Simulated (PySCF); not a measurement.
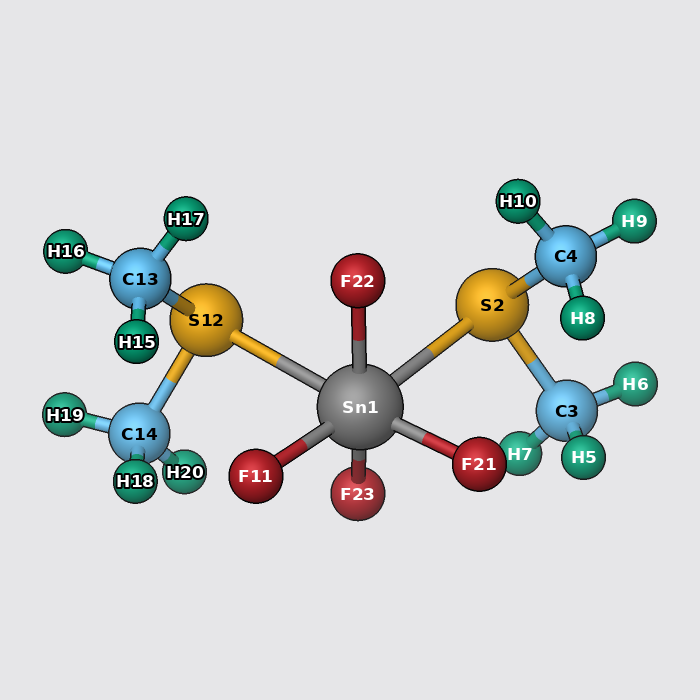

Atoms carry their numbers in the input. Computed geometry: PBE0-D3(BJ)/def2-SVP optimisation. No frequency run is at hand to confirm it as a minimum.

List the bonds and their lengths. Leave out bonds to hydrogen.

```
   bond  length (Å)
 Sn1–S2       2.662
Sn1–F11       1.950
Sn1–S12       2.662
Sn1–F21       1.950
Sn1–F22       1.966
Sn1–F23       1.965
  S2–C3       1.805
  S2–C4       1.806
S12–C13       1.806
S12–C14       1.806
```

The PBE0-D3(BJ)/def2-SVP geometry optimisation behind this (23 atoms in its input) took 4.3 min on 2 threads of Intel Xeon 6975P-C, with a peak memory of 1.7 GiB. The host was shared, so the time is rough.
